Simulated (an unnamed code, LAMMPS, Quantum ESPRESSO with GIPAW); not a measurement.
# What 17O and 29Si NMR sees in a model amorphous boron-doped silica

The model is an amorphous boron-doped silica of 43 atoms, Si11B4O28, relaxed by DFT.

```xyz
43
Lattice="7.7645 -0.1151 -0.3142 -0.1151 8.7689 0.1519 -0.3142 0.1519 8.8186" Properties=species:S:1:pos:R:3 pbc="T T T"
Si    1.6087    8.0628    2.4662
Si    2.2488    7.2452    7.4679
Si    6.5782    7.8159    0.6134
Si    1.3414    4.9458    5.5559
Si    6.3384    4.5188    3.6512
Si    3.4603    4.7269    0.6612
Si    0.8589    3.3763    8.2262
Si    6.4909    4.6185    0.5466
Si    0.3027    0.4100    4.5632
Si    5.5064    1.6861    4.0806
Si    4.9902    8.5291    6.6953
B     6.0540    6.9239    4.7145
B     4.3767    0.0693    2.0101
B     0.8638    0.7154    7.3703
B     2.5268    5.4250    3.1729
O     2.7157    6.1909    8.6097
O     6.5919    6.2216    0.3022
O     1.6873    6.4257    6.1709
O     7.0531    1.4058    3.6247
O     1.6251    0.2398    3.6469
O     0.2420    8.3120    1.6128
O     5.3756    7.1713    5.8733
O     4.4710    0.9958    3.0242
O     1.6844    6.4933    2.9329
O    -0.5457    4.0968    8.6920
O     1.4248    3.8680    6.7733
O     5.9637    8.7259    7.9981
O     5.3812    8.2729    1.6124
O     3.4485    8.2946    7.1307
O     7.1638    7.6341    4.3659
O     3.1278   -0.3198    1.5667
O     0.7348    0.9372    6.0272
O     5.5724    5.9406    3.8817
O     0.7022    1.7582    8.2412
O     7.6111    4.6377    4.6534
O     2.4046    4.6888    4.3312
O     5.2331    1.0725    5.5794
O     6.8285    4.2843    2.1099
O     5.3447    3.3022    4.1038
O     2.3479    3.5580    0.4832
O     4.9413    4.1873    0.2191
O     1.0593    8.2271    7.9992
O     3.4797    5.0574    2.2544
```

Atoms are numbered through the whole cell, in this order.

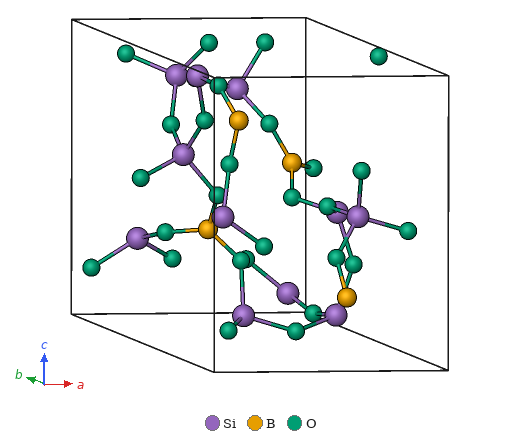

The relaxed model (silicon purple, boron orange, oxygen teal). Bonds to atoms that aren't drawn are left out.

```
atom      surroundings         further  mean bond (Å)  bridge angle (°)
 Si1                Q4  next 2 B, 2 Si          1.636               140
 Si2                Q4  next 1 B, 3 Si          1.629               147
 Si3                Q4  next 1 B, 3 Si          1.632               155
 Si4                Q4  next 1 B, 3 Si          1.632               146
 Si5                Q4  next 1 B, 3 Si          1.631               141
 Si6                Q4  next 1 B, 3 Si          1.630               143
 Si7                Q4  next 1 B, 3 Si          1.634               145
 Si8                Q4       next 4 Si          1.635               149
 Si9                Q4  next 2 B, 2 Si          1.624               137
Si10                Q4  next 1 B, 3 Si          1.634               138
Si11                Q4  next 1 B, 3 Si          1.631               142
 O16  bridging Si-O-Si               -          1.627               167
 O17  bridging Si-O-Si               -          1.625               160
 O18  bridging Si-O-Si               -          1.637               145
 O19  bridging Si-O-Si               -          1.633               127
 O20  bridging Si-O-Si               -          1.627               125
 O21  bridging Si-O-Si               -          1.630               157
 O22   bridging B-O-Si               -          1.499               134
 O23   bridging B-O-Si               -          1.505               144
 O24   bridging B-O-Si               -          1.510               145
 O25  bridging Si-O-Si               -          1.642               158
 O26  bridging Si-O-Si               -          1.631               148
 O27  bridging Si-O-Si               -          1.644               138
 O28   bridging B-O-Si               -          1.497               165
 O29  bridging Si-O-Si               -          1.624               148
 O30   bridging B-O-Si               -          1.498               148
 O31   bridging B-O-Si               -          1.509               134
 O32   bridging B-O-Si               -          1.491               150
 O33   bridging B-O-Si               -          1.503               123
 O34   bridging B-O-Si               -          1.497               138
 O35  bridging Si-O-Si               -          1.621               163
 O36   bridging B-O-Si               -          1.510               127
 O37  bridging Si-O-Si               -          1.638               148
 O38  bridging Si-O-Si               -          1.634               144
 O39  bridging Si-O-Si               -          1.630               133
 O40  bridging Si-O-Si               -          1.625               136
 O41  bridging Si-O-Si               -          1.639               136
 O42   bridging B-O-Si               -          1.506               127
 O43   bridging B-O-Si               -          1.500               134
```

**Question.** What NMR parameters does DFT with PBE give for these sites (GIPAW shieldings, PAW field gradients)?

Shifts follow from reference lines fitted to measured solids with this functional and these files. 17O: δ = (263.5 − σ) / 1.182, zero at liquid water, fitted to 7 measured sites in Al2O3, Li2SO4·H2O, MgO, Na2Si2O5 and SiO2, with a scatter of 5.0 ppm (standard error over the points kept); 29Si: δ = (307.6 − σ) / 1.246, zero at TMS, fitted to 11 measured sites in Al2Si2O5(OH)4, Al2SiO5, BaSiO3, Li2Si2O5, LiAlSi2O6, Mg3Si4O10(OH)2, Na2Si2O5, SiO2 and SrLi2SiO4 and others, with a scatter of 1.4 ppm (standard error over the points kept). Those crystals were relaxed in atoms and cell by the unnamed code on the PAW set used for this model (soft_1). The σ that goes into the lines is σ_iso plus the shape term of a spherical sample, 7.0 ppm here. The silicon line rests on four-coordinate oxides alone. Of the shifts, some of 29Si (fitted from -108.5 to -68 ppm) lie beyond the fitted range, where the error can exceed the scatter.

σ_iso holds no macroscopic shape term. C_Q is for 17O.

```
atom  σ_iso (ppm)  span (ppm)  δ_iso (ppm)  C_Q (MHz)   η_Q
 Si1        433.6        23.3       -106.7          -     -
 Si2        436.0         7.5       -108.7          -     -
 Si3        447.8        23.5       -118.1          -     -
 Si4        432.3        21.0       -105.7          -     -
 Si5        431.9        34.5       -105.4          -     -
 Si6        431.1        28.0       -104.8          -     -
 Si7        432.9        19.6       -106.2          -     -
 Si8        439.1        24.8       -111.2          -     -
 Si9        427.5        53.7       -101.8          -     -
Si10        426.7        34.5       -101.2          -     -
Si11        431.5        29.5       -105.0          -     -
 O16        209.7           -         39.6      -6.82  0.09
 O17        206.8           -         42.0      -6.69  0.11
 O18        203.0           -         45.2      -6.42  0.09
 O19        193.3           -         53.5      -5.20  0.58
 O20        203.6           -         44.8      -5.25  0.42
 O21        207.3           -         41.6      -7.33  0.12
 O22        164.9           -         77.5      -5.72  0.63
 O23        180.0           -         64.8      -6.65  0.45
 O24        169.8           -         73.3      -6.69  0.54
 O25        222.4           -         28.8      -7.14  0.03
 O26        205.7           -         43.0      -6.54  0.29
 O27        203.2           -         45.1      -6.46  0.28
 O28        187.0           -         58.8      -7.39  0.50
 O29        210.8           -         38.6      -6.35  0.12
 O30        159.0           -         82.5      -6.38  0.41
 O31        182.1           -         62.9      -6.61  0.62
 O32        177.0           -         67.3      -6.54  0.51
 O33        177.0           -         67.3      -6.01  0.79
 O34        180.2           -         64.6      -6.44  0.39
 O35        206.9           -         42.0      -6.66  0.08
 O36        171.1           -         72.3      -6.06  0.14
 O37        211.1           -         38.4      -6.57  0.17
 O38        206.1           -         42.6      -6.39  0.24
 O39        210.0           -         39.4      -6.07  0.23
 O40        204.3           -         44.2      -5.71  0.26
 O41        209.3           -         39.9      -6.20  0.32
 O42        169.3           -         73.8      -6.34  0.62
 O43        174.4           -         69.4      -6.36  0.57
```

Over the 11 sites of class Q4, δ_iso falls with the mean bridging angle, by 0.84 ppm for each degree (correlation -0.93). A cell this small, quenched at 100 K/ps, samples local units but gives no reliable shares of them. In tests on four oxide crystals this set-up gave field gradients 4 to 9 % above those of a second PAW code at oxygen, and 6 % below at Al in corundum. The response used a single k-point, (¼, ¼, ¼). In tests on three oxide cells of about 25 atoms that left errors of 1 to 3.5 ppm on Si and Al, under 1 ppm on B, Li and H and 5 to 12 ppm on O (r.m.s., against a shifted 2×2×2 mesh); other nuclei were not tested. Spans missed by up to 10 ppm on Si and Al and by tens of ppm on O, so none are given for anions.

Measured cost of this study's runs, whether or not they are used above (PBE, Si11B4O28, 43 atoms), on shared hosts:

| program | run | k-mesh | cutoff | hardware | wall time |
| --- | --- | --- | --- | --- | --- |
| unnamed code | SCF and fields at the nuclei | 2×2×2 | 420 eV | 6 threads of Intel Xeon at 2.30GHz | 81 s |

Each time is that of one step. Some steps read the files of earlier runs, which need not all be listed here.

[Logs are printed without paths, hosts, clocks, repeated set-up lines and the standing remarks that a program may print on its own settings, such as how far it seeks lower states.]

[Hosts, paths, dates, database ids (printed as entryN), source tags and the programs' standing remarks are cut or masked in the printed files.]

[Where a shifted k mesh is named, it is that of the shielding runs; field gradients and relaxations by the unnamed code can have run on the unshifted mesh.]

[This study's Quantum ESPRESSO runs used a patched development version (8.0dev).]
